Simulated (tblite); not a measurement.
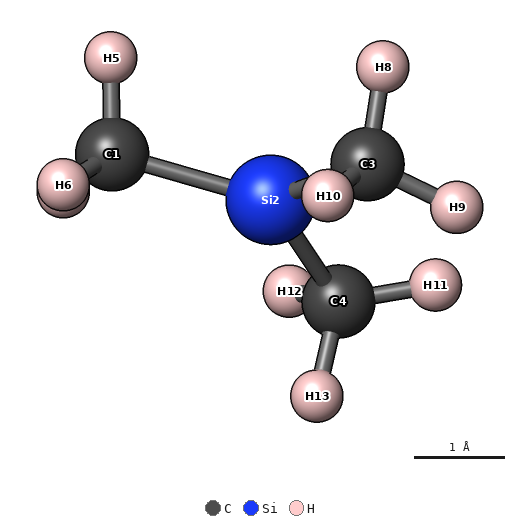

Fig. 1: The starting structure (ball-and-stick view, seen at a tilt; atoms are numbered from 1 in the order of the input).

**Run report: C3H9Si (charge +1), geometry relaxation (part 1 of 2)**

C3H9Si, charge +1, computed with GFN2-xTB geometry optimisation, gas phase (tblite 0.8.0).

### Input
```
{"job": {"kind": "relax", "xc": "GFN2-xTB", "basis": "xTB"}, "charge": 1, "multiplicity": 1}
C     -0.539600     1.808900     0.145700
Si    -0.032000     0.040100    -0.023300
C      1.788900    -0.450300     0.240900
C     -1.241000    -1.371800    -0.171800
H     -0.086200     2.346100    -0.676500
H     -0.218500     2.253300     1.100400
H     -1.658700     1.929700     0.097800
H      2.315900    -0.070300    -0.652800
H      1.901600    -1.559200     0.228600
H      2.179500    -0.091200     1.194900
H     -0.756400    -2.220500    -0.683700
H     -2.141900    -0.991500    -0.634300
H     -1.520300    -1.622300     0.920200
```

The first line tells a small driver script what to run in tblite; the rest is the geometry in Å.

Command:
```bash
OMP_NUM_THREADS=1 python <driver script> task.json out
```

### Output
```
step      E/eV     max force
  0    -334.47302    1.704
  1    -334.60734    0.809
  2    -334.66867    0.617
  3    -334.70434    0.581
  4    -334.73005    0.349
  5    -334.73903    0.290
  6    -334.75084    0.337
  7    -334.75695    0.229
  8    -334.76059    0.158
  9    -334.76249    0.112
 10    -334.76391    0.098
 11    -334.76473    0.081
 12    -334.76512    0.056
 13    -334.76533    0.041
 14    -334.76555    0.055
 15    -334.76585    0.075
 16    -334.76623    0.074
 17    -334.76662    0.051
 18    -334.76704    0.055
 19    -334.76752    0.065
 20    -334.76805    0.077
 21    -334.76844    0.050
 22    -334.76863    0.032
 23    -334.76872    0.028
 24    -334.76885    0.044
 25    -334.76904    0.057
 26    -334.76922    0.047
 27    -334.76931    0.023
 28    -334.76933    0.013
 29    -334.76935    0.014
 30    -334.76939    0.019
 31    -334.76944    0.022
 32    -334.76950    0.021
 33    -334.76956    0.019
 34    -334.76961    0.018
 35    -334.76968    0.025
 36    -334.76975    0.027
 37    -334.76980    0.017
 38    -334.76982    0.007
 39    -334.73088    0.823
 40    -334.75889    0.407
 41    -334.76793    0.275
 42    -334.76946    0.178
 43    -334.77040    0.068
 44    -334.77048    0.038
 45    -334.77053    0.012
 46    -334.77054    0.008
```

### Trajectory as extended XYZ (Å, eV, eV/Å), 36 of the 47 frames kept, from step=0 to step=46
```
13
Properties=species:S:1:pos:R:3:forces:R:3 step=0 energy=-334.47302
C    -0.5396    1.8089    0.1457   -1.1060   0.4220   0.3010
Si   -0.0320    0.0401   -0.0233    0.8890  -0.6900   0.7550
C     1.7889   -0.4503    0.2409   -0.6030  -0.5390  -0.6950
C    -1.2410   -1.3718   -0.1718    0.1040   0.0300   1.5000
H    -0.0862    2.3461   -0.6765   -0.0430   0.5160  -0.0640
H    -0.2185    2.2533    1.1004   -0.0110  -0.0880  -0.4030
H    -1.6587    1.9297    0.0978    0.9830   0.0070  -0.0580
H     2.3159   -0.0703   -0.6528    0.3040  -0.0660   0.7560
H     1.9016   -1.5592    0.2286   -0.0220   0.6930   0.0410
H     2.1795   -0.0912    1.1949    0.1680   0.1230  -0.4470
H    -0.7564   -2.2205   -0.6837   -0.7280   0.1980   0.2950
H    -2.1419   -0.9915   -0.6343   -0.2670  -0.5090  -0.3120
H    -1.5203   -1.6223    0.9202    0.3320  -0.0950  -1.6690
13
Properties=species:S:1:pos:R:3:forces:R:3 step=1 energy=-334.60734
C    -0.5554    1.8149    0.1500   -0.0200  -0.0400  -0.1170
Si   -0.0193    0.0303   -0.0125    0.2760  -0.0630   0.6420
C     1.7803   -0.4580    0.2309   -0.1450  -0.1100  -0.1350
C    -1.2395   -1.3714   -0.1503   -0.0350   0.2050   0.3330
H    -0.0868    2.3535   -0.6774   -0.1950   0.3220   0.1630
H    -0.2186    2.2521    1.0946   -0.0100   0.0130  -0.2080
H    -1.6446    1.9298    0.0969    0.2350   0.0750  -0.0680
H     2.3202   -0.0713   -0.6420    0.3490  -0.0160   0.4980
H     1.9013   -1.5493    0.2292    0.0150   0.2200   0.0050
H     2.1819   -0.0894    1.1885    0.0430   0.0200  -0.6150
H    -0.7668   -2.2177   -0.6795   -0.6560   0.1930   0.3330
H    -2.1457   -0.9988   -0.6387    0.0600  -0.5260  -0.0810
H    -1.5156   -1.6236    0.8963    0.0820  -0.2930  -0.7500
13
Properties=species:S:1:pos:R:3:forces:R:3 step=3 energy=-334.70434
C    -0.5570    1.8138    0.1462    0.3380  -0.1080  -0.1070
Si   -0.0067    0.0261    0.0217   -0.2540   0.2440   0.2110
C     1.7732   -0.4642    0.2218    0.1780   0.0860   0.0730
C    -1.2384   -1.3582   -0.1373   -0.0230   0.2360  -0.4000
H    -0.0967    2.3725   -0.6703   -0.1150   0.1960   0.0700
H    -0.2191    2.2530    1.0830    0.0210   0.1050   0.0040
H    -1.6324    1.9336    0.0929   -0.1820   0.0390  -0.0660
H     2.3405   -0.0716   -0.6157    0.3410   0.0730   0.0450
H     1.9023   -1.5395    0.2294    0.0450  -0.2630  -0.0210
H     2.1860   -0.0870    1.1580    0.1340   0.0830  -0.1490
H    -0.8020   -2.2085   -0.6622   -0.2310  -0.0710   0.0670
H    -2.1446   -1.0266   -0.6443   -0.0250  -0.2030  -0.0630
H    -1.5138   -1.6424    0.8627   -0.2280  -0.4150   0.3360
13
Properties=species:S:1:pos:R:3:forces:R:3 step=4 energy=-334.73005
C    -0.5510    1.8117    0.1429    0.0450   0.1180  -0.0080
Si   -0.0077    0.0297    0.0405   -0.1150   0.1210  -0.0140
C     1.7743   -0.4653    0.2189    0.1460   0.0040   0.0130
C    -1.2383   -1.3471   -0.1408   -0.1560  -0.0720   0.0250
H    -0.1031    2.3856   -0.6663   -0.0290   0.1420  -0.0170
H    -0.2187    2.2561    1.0783    0.0320   0.1220   0.0590
H    -1.6310    1.9359    0.0895   -0.0550  -0.0120  -0.0440
H     2.3575   -0.0698   -0.6041    0.2540   0.0660  -0.0830
H     1.9039   -1.5421    0.2290    0.0320  -0.2050  -0.0260
H     2.1917   -0.0835    1.1431    0.1940   0.1120   0.1210
H    -0.8217   -2.2072   -0.6540   -0.0060  -0.1500  -0.0840
H    -2.1458   -1.0425   -0.6487   -0.1590  -0.0050  -0.1170
H    -1.5190   -1.6605    0.8575   -0.1820  -0.2410   0.1750
13
Properties=species:S:1:pos:R:3:forces:R:3 step=5 energy=-334.73903
C    -0.5486    1.8132    0.1418   -0.0660   0.1910   0.0360
Si   -0.0094    0.0326    0.0470   -0.0180  -0.0040  -0.0830
C     1.7769   -0.4658    0.2179    0.1300  -0.0160  -0.0020
C    -1.2409   -1.3448   -0.1407   -0.1760  -0.1850   0.1370
H    -0.1058    2.3926   -0.6652    0.0010   0.1220  -0.0440
H    -0.2180    2.2591    1.0775    0.0250   0.1200   0.0570
H    -1.6311    1.9365    0.0877    0.0040  -0.0200  -0.0300
H     2.3676   -0.0682   -0.6011    0.1740   0.0290  -0.0700
H     1.9049   -1.5460    0.2285    0.0220  -0.0930  -0.0250
H     2.1969   -0.0804    1.1398    0.1760   0.0810   0.1400
H    -0.8289   -2.2090   -0.6524    0.0390  -0.1090  -0.0920
H    -2.1489   -1.0483   -0.6523   -0.1550   0.0400  -0.0950
H    -1.5236   -1.6707    0.8576   -0.1560  -0.1550   0.0720
13
Properties=species:S:1:pos:R:3:forces:R:3 step=7 energy=-334.75695
C    -0.5465    1.8259    0.1414   -0.0680   0.0610   0.0400
Si   -0.0125    0.0354    0.0543    0.0920  -0.1670  -0.1270
C     1.7898   -0.4667    0.2167    0.0390   0.0210   0.0020
C    -1.2556   -1.3513   -0.1348   -0.0730  -0.1600   0.1220
H    -0.1112    2.4130   -0.6652    0.0160   0.0510  -0.0250
H    -0.2159    2.2722    1.0788   -0.0190   0.0920   0.0100
H    -1.6314    1.9371    0.0826    0.0440   0.0090   0.0100
H     2.3953   -0.0649   -0.5976   -0.0220  -0.0730   0.0230
H     1.9084   -1.5554    0.2260    0.0300   0.1710  -0.0070
H     2.2158   -0.0717    1.1387    0.0580  -0.0530   0.0200
H    -0.8413   -2.2164   -0.6533    0.0370   0.0260  -0.0320
H    -2.1617   -1.0577   -0.6625   -0.0160   0.0360   0.0500
H    -1.5420   -1.6986    0.8610   -0.1180  -0.0150  -0.0880
13
Properties=species:S:1:pos:R:3:forces:R:3 step=8 energy=-334.76059
C    -0.5469    1.8303    0.1422    0.0150  -0.0420   0.0040
Si   -0.0120    0.0326    0.0517    0.0450  -0.0980  -0.0730
C     1.7946   -0.4659    0.2171   -0.0130   0.0520   0.0080
C    -1.2612   -1.3572   -0.1314    0.0060  -0.0420   0.0230
H    -0.1119    2.4186   -0.6660   -0.0020   0.0150   0.0140
H    -0.2158    2.2778    1.0800   -0.0340   0.0600  -0.0210
H    -1.6314    1.9373    0.0817    0.0280   0.0190   0.0170
H     2.4011   -0.0657   -0.5974   -0.0310  -0.0680   0.0250
H     1.9100   -1.5543    0.2252    0.0430   0.1520   0.0020
H     2.2218   -0.0709    1.1400    0.0250  -0.0680  -0.0170
H    -0.8422   -2.2181   -0.6550    0.0060   0.0330  -0.0060
H    -2.1652   -1.0582   -0.6636    0.0260   0.0080   0.0840
H    -1.5497   -1.7055    0.8616   -0.1150  -0.0210  -0.0610
13
Properties=species:S:1:pos:R:3:forces:R:3 step=9 energy=-334.76249
C    -0.5467    1.8316    0.1426    0.0550  -0.0830  -0.0180
Si   -0.0110    0.0296    0.0489   -0.0040  -0.0180  -0.0220
C     1.7967   -0.4644    0.2175   -0.0330   0.0610   0.0090
C    -1.2639   -1.3609   -0.1295    0.0440   0.0290  -0.0290
H    -0.1122    2.4215   -0.6661   -0.0120  -0.0100   0.0340
H    -0.2164    2.2817    1.0802   -0.0350   0.0290  -0.0380
H    -1.6309    1.9378    0.0816    0.0210   0.0160   0.0180
H     2.4034   -0.0674   -0.5970   -0.0150  -0.0410   0.0030
H     1.9116   -1.5511    0.2248    0.0490   0.0870   0.0080
H     2.2253   -0.0718    1.1406    0.0110  -0.0530  -0.0170
H    -0.8423   -2.2184   -0.6561   -0.0090   0.0160   0.0010
H    -2.1665   -1.0581   -0.6625    0.0330  -0.0010   0.0800
H    -1.5558   -1.7093    0.8610   -0.1040  -0.0310  -0.0290
13
Properties=species:S:1:pos:R:3:forces:R:3 step=11 energy=-334.76473
C    -0.5445    1.8294    0.1423    0.0260  -0.0360  -0.0170
Si   -0.0102    0.0259    0.0458   -0.0380   0.0560   0.0450
C     1.7972   -0.4601    0.2179   -0.0070   0.0220  -0.0010
C    -1.2647   -1.3634   -0.1277    0.0270   0.0360  -0.0210
H    -0.1132    2.4243   -0.6645    0.0020  -0.0340   0.0170
H    -0.2188    2.2872    1.0781   -0.0130  -0.0190  -0.0310
H    -1.6286    1.9389    0.0823    0.0150  -0.0090   0.0080
H     2.4057   -0.0708   -0.5966    0.0060   0.0200  -0.0360
H     1.9160   -1.5437    0.2249    0.0320  -0.0210   0.0090
H     2.2299   -0.0749    1.1406    0.0010   0.0040   0.0140
H    -0.8433   -2.2183   -0.6573   -0.0090  -0.0120  -0.0050
H    -2.1667   -1.0581   -0.6577    0.0060   0.0160   0.0250
H    -1.5677   -1.7153    0.8580   -0.0480  -0.0230  -0.0060
13
Properties=species:S:1:pos:R:3:forces:R:3 step=12 energy=-334.76512
C    -0.5436    1.8281    0.1418   -0.0040   0.0010  -0.0060
Si   -0.0107    0.0263    0.0464   -0.0140   0.0260   0.0470
C     1.7969   -0.4588    0.2179    0.0120   0.0010  -0.0050
C    -1.2640   -1.3630   -0.1276    0.0010   0.0070   0.0020
H    -0.1134    2.4241   -0.6638    0.0130  -0.0290  -0.0050
H    -0.2196    2.2877    1.0768    0.0000  -0.0200  -0.0130
H    -1.6275    1.9389    0.0826    0.0060  -0.0150   0.0020
H     2.4062   -0.0711   -0.5971   -0.0020   0.0280  -0.0300
H     1.9176   -1.5424    0.2251    0.0210  -0.0210   0.0070
H     2.2308   -0.0755    1.1407   -0.0010   0.0160   0.0150
H    -0.8439   -2.2184   -0.6575   -0.0040  -0.0070  -0.0050
H    -2.1665   -1.0579   -0.6561   -0.0020   0.0260   0.0050
H    -1.5711   -1.7169    0.8568   -0.0260  -0.0130  -0.0120
13
Properties=species:S:1:pos:R:3:forces:R:3 step=13 energy=-334.76533
C    -0.5433    1.8275    0.1415   -0.0170   0.0160   0.0010
Si   -0.0111    0.0269    0.0476    0.0090  -0.0080   0.0390
C     1.7970   -0.4582    0.2178    0.0200  -0.0090  -0.0050
C    -1.2637   -1.3627   -0.1276   -0.0130  -0.0090   0.0130
H    -0.1132    2.4234   -0.6635    0.0190  -0.0220  -0.0190
H    -0.2199    2.2876    1.0760    0.0080  -0.0130   0.0020
H    -1.6270    1.9386    0.0829   -0.0040  -0.0150  -0.0020
H     2.4063   -0.0708   -0.5979   -0.0120   0.0250  -0.0170
H     1.9188   -1.5422    0.2254    0.0140  -0.0070   0.0040
H     2.2311   -0.0755    1.1409   -0.0030   0.0180   0.0070
H    -0.8443   -2.2185   -0.6576   -0.0030   0.0020  -0.0040
H    -2.1664   -1.0573   -0.6553   -0.0030   0.0300  -0.0040
H    -1.5731   -1.7179    0.8560   -0.0150  -0.0080  -0.0150
13
Properties=species:S:1:pos:R:3:forces:R:3 step=14 energy=-334.76555
C    -0.5432    1.8271    0.1412   -0.0190   0.0170   0.0070
Si   -0.0114    0.0273    0.0495    0.0260  -0.0400   0.0280
C     1.7976   -0.4578    0.2176    0.0200  -0.0120  -0.0020
C    -1.2637   -1.3625   -0.1274   -0.0210  -0.0160   0.0170
H    -0.1126    2.4223   -0.6637    0.0210  -0.0160  -0.0270
H    -0.2201    2.2872    1.0752    0.0130  -0.0030   0.0150
H    -1.6266    1.9381    0.0830   -0.0150  -0.0110  -0.0060
H     2.4062   -0.0699   -0.5990   -0.0210   0.0200  -0.0010
H     1.9202   -1.5421    0.2257    0.0090   0.0090   0.0010
H     2.2314   -0.0751    1.1413   -0.0020   0.0170  -0.0060
H    -0.8447   -2.2186   -0.6579   -0.0040   0.0120  -0.0020
H    -2.1664   -1.0561   -0.6546    0.0000   0.0300  -0.0110
H    -1.5754   -1.7191    0.8550   -0.0070  -0.0050  -0.0130
13
Properties=species:S:1:pos:R:3:forces:R:3 step=16 energy=-334.76623
C    -0.5433    1.8263    0.1405    0.0030  -0.0170   0.0150
Si   -0.0110    0.0258    0.0572    0.0290  -0.0680  -0.0090
C     1.8006   -0.4565    0.2174   -0.0010  -0.0060   0.0120
C    -1.2650   -1.3628   -0.1261   -0.0260  -0.0050   0.0110
H    -0.1095    2.4174   -0.6659    0.0040  -0.0160  -0.0190
H    -0.2200    2.2863    1.0739    0.0140   0.0190   0.0250
H    -1.6265    1.9357    0.0830   -0.0190   0.0010  -0.0170
H     2.4044   -0.0657   -0.6028   -0.0320   0.0050   0.0370
H     1.9259   -1.5410    0.2267    0.0080   0.0280  -0.0080
H     2.2327   -0.0728    1.1422    0.0130   0.0140  -0.0330
H    -0.8464   -2.2180   -0.6591   -0.0130   0.0290   0.0010
H    -2.1661   -1.0497   -0.6527    0.0120   0.0220  -0.0270
H    -1.5845   -1.7239    0.8516    0.0090  -0.0070   0.0120
13
Properties=species:S:1:pos:R:3:forces:R:3 step=17 energy=-334.76662
C    -0.5433    1.8252    0.1404    0.0180  -0.0370   0.0160
Si   -0.0101    0.0234    0.0620    0.0060  -0.0450  -0.0240
C     1.8025   -0.4558    0.2175   -0.0170   0.0020   0.0180
C    -1.2665   -1.3631   -0.1250   -0.0210   0.0070   0.0040
H    -0.1073    2.4136   -0.6677   -0.0120  -0.0250   0.0010
H    -0.2197    2.2862    1.0736    0.0080   0.0220   0.0130
H    -1.6269    1.9341    0.0826   -0.0020   0.0040  -0.0190
H     2.4024   -0.0629   -0.6044   -0.0270   0.0020   0.0420
H     1.9299   -1.5397    0.2272    0.0130   0.0190  -0.0120
H     2.2338   -0.0709    1.1421    0.0250   0.0160  -0.0330
H    -0.8477   -2.2170   -0.6598   -0.0190   0.0280  -0.0010
H    -2.1657   -1.0450   -0.6521    0.0150   0.0160  -0.0310
H    -1.5903   -1.7271    0.8497    0.0120  -0.0080   0.0260
13
Properties=species:S:1:pos:R:3:forces:R:3 step=18 energy=-334.76704
C    -0.5430    1.8234    0.1406    0.0250  -0.0460   0.0160
Si   -0.0091    0.0201    0.0665   -0.0230  -0.0060  -0.0300
C     1.8041   -0.4551    0.2180   -0.0270   0.0070   0.0210
C    -1.2684   -1.3632   -0.1237   -0.0140   0.0160  -0.0020
H    -0.1054    2.4091   -0.6696   -0.0250  -0.0350   0.0220
H    -0.2192    2.2863    1.0735    0.0000   0.0170  -0.0060
H    -1.6272    1.9325    0.0819    0.0220   0.0020  -0.0180
H     2.3998   -0.0599   -0.6054   -0.0150   0.0040   0.0340
H     1.9342   -1.5381    0.2274    0.0170   0.0020  -0.0120
H     2.2355   -0.0687    1.1413    0.0360   0.0190  -0.0210
H    -0.8494   -2.2154   -0.6607   -0.0230   0.0180  -0.0060
H    -2.1649   -1.0398   -0.6522    0.0130   0.0090  -0.0320
H    -1.5958   -1.7305    0.8483    0.0130  -0.0070   0.0340
13
Properties=species:S:1:pos:R:3:forces:R:3 step=20 energy=-334.76805
C    -0.5414    1.8167    0.1424    0.0140  -0.0220   0.0100
Si   -0.0083    0.0122    0.0756   -0.0520   0.0550  -0.0130
C     1.8060   -0.4532    0.2203   -0.0180   0.0110   0.0150
C    -1.2738   -1.3626   -0.1203   -0.0040   0.0110  -0.0100
H    -0.1022    2.3959   -0.6724   -0.0250  -0.0390   0.0390
H    -0.2179    2.2874    1.0725   -0.0110  -0.0030  -0.0330
H    -1.6259    1.9287    0.0790    0.0520  -0.0090  -0.0040
H     2.3925   -0.0523   -0.6055    0.0080   0.0110  -0.0040
H     1.9455   -1.5342    0.2273    0.0180  -0.0230  -0.0040
H     2.2416   -0.0618    1.1384    0.0390   0.0190   0.0160
H    -0.8552   -2.2105   -0.6631   -0.0240  -0.0140  -0.0160
H    -2.1623   -1.0269   -0.6545   -0.0070  -0.0090  -0.0140
H    -1.6074   -1.7384    0.8465    0.0090   0.0120   0.0180
13
Properties=species:S:1:pos:R:3:forces:R:3 step=21 energy=-334.76844
C    -0.5404    1.8133    0.1436    0.0030  -0.0010   0.0060
Si   -0.0090    0.0097    0.0789   -0.0300   0.0400   0.0020
C     1.8062   -0.4523    0.2217   -0.0010   0.0090   0.0090
C    -1.2763   -1.3621   -0.1191   -0.0020   0.0010  -0.0120
H    -0.1015    2.3893   -0.6728   -0.0090  -0.0250   0.0220
H    -0.2175    2.2879    1.0715   -0.0080  -0.0050  -0.0230
H    -1.6242    1.9269    0.0775    0.0360  -0.0130   0.0040
H     2.3894   -0.0489   -0.6053    0.0090   0.0100  -0.0140
H     1.9506   -1.5329    0.2271    0.0110  -0.0130   0.0020
H     2.2452   -0.0584    1.1372    0.0280   0.0110   0.0210
H    -0.8583   -2.2085   -0.6644   -0.0230  -0.0220  -0.0160
H    -2.1613   -1.0217   -0.6562   -0.0190  -0.0160  -0.0020
H    -1.6117   -1.7413    0.8463    0.0060   0.0240   0.0010
13
Properties=species:S:1:pos:R:3:forces:R:3 step=22 energy=-334.76863
C    -0.5399    1.8118    0.1442   -0.0020   0.0060   0.0030
Si   -0.0097    0.0093    0.0803   -0.0030   0.0090   0.0080
C     1.8062   -0.4518    0.2224    0.0100   0.0080   0.0050
C    -1.2774   -1.3619   -0.1189   -0.0020  -0.0050  -0.0140
H    -0.1015    2.3862   -0.6725    0.0050  -0.0100   0.0030
H    -0.2175    2.2880    1.0707   -0.0020   0.0000  -0.0050
H    -1.6228    1.9259    0.0769    0.0100  -0.0110   0.0070
H     2.3883   -0.0473   -0.6053    0.0020   0.0060  -0.0110
H     1.9529   -1.5326    0.2270    0.0040   0.0030   0.0050
H     2.2473   -0.0568    1.1370    0.0160   0.0040   0.0150
H    -0.8601   -2.2080   -0.6653   -0.0210  -0.0210  -0.0120
H    -2.1613   -1.0200   -0.6570   -0.0230  -0.0180   0.0040
H    -1.6132   -1.7420    0.8462    0.0050   0.0280  -0.0080
13
Properties=species:S:1:pos:R:3:forces:R:3 step=24 energy=-334.76885
C    -0.5394    1.8110    0.1449    0.0010   0.0000   0.0000
Si   -0.0105    0.0094    0.0815    0.0270  -0.0340   0.0040
C     1.8069   -0.4508    0.2234    0.0130   0.0060   0.0030
C    -1.2784   -1.3620   -0.1198   -0.0030  -0.0020  -0.0160
H    -0.1011    2.3835   -0.6721    0.0160   0.0070  -0.0170
H    -0.2176    2.2884    1.0700    0.0070   0.0100   0.0180
H    -1.6214    1.9246    0.0770   -0.0240  -0.0040   0.0060
H     2.3876   -0.0459   -0.6058   -0.0080   0.0000   0.0050
H     1.9548   -1.5320    0.2273   -0.0010   0.0230   0.0070
H     2.2499   -0.0554    1.1377    0.0020  -0.0040  -0.0050
H    -0.8630   -2.2091   -0.6667   -0.0180  -0.0090  -0.0030
H    -2.1628   -1.0201   -0.6573   -0.0170  -0.0140   0.0060
H    -1.6140   -1.7407    0.8459    0.0040   0.0210  -0.0090
```

Run time: the GFN2-xTB geometry optimisation behind this (13 atoms in its input) took 0.12 s on one thread of Arm Neoverse V2. The host was shared, so the time is rough.
